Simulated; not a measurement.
# States of Se on Cu(100)

Se on a (100) slab of Cu, 5 metal layers, one Se atom per 2 × 2 cell, on a bridge between two metal atoms. Calculated with the PBE functional (a plane-wave cutoff of 420 eV and 8 × 8 × 1 k-points). Curves are smoothed (Gaussian, σ = 0.15 eV).

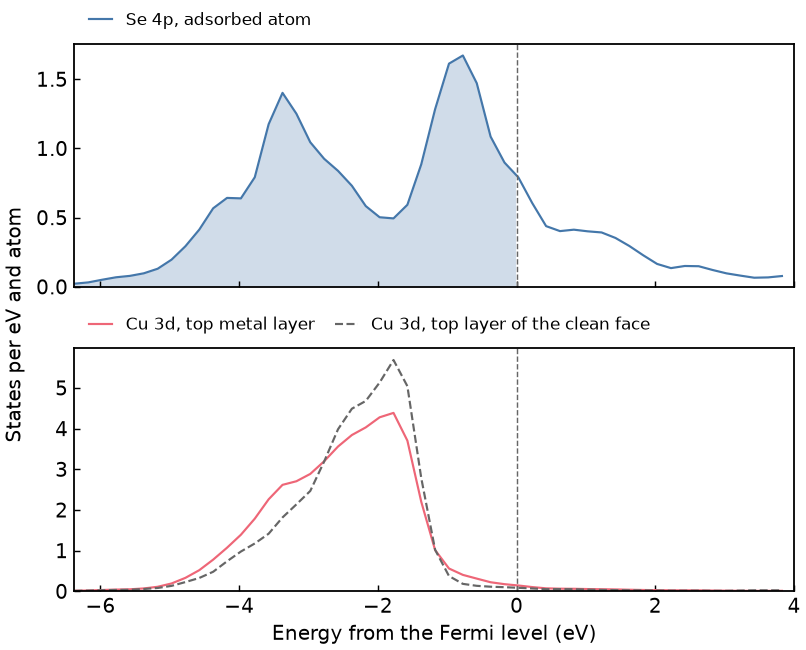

The filled Se 4p states hold 4.5 electrons and peak at −3.4 eV and −0.8 eV. Counted from −6.4 eV up, the filled Cu 3d states of the top metal layer are centred at −2.6 eV, against −2.4 eV without Se. The work function is 5.34 eV, against 4.45 eV for the clean face.

Wall times of the underlying runs (PBE, cutoff 420 eV), all on 1 × NVIDIA GB200 with 8 threads of Arm Neoverse V2, shared host:

| run | formula | atoms | k-mesh | wall time |
| --- | --- | --- | --- | --- |
| relaxation of atoms and DOS | Cu | 5 | 16×16×1 | 3.1 s |
| SCF, states at listed k-points and DOS | Cu20Se | 21 | 8×8×1 | 9.7 s |
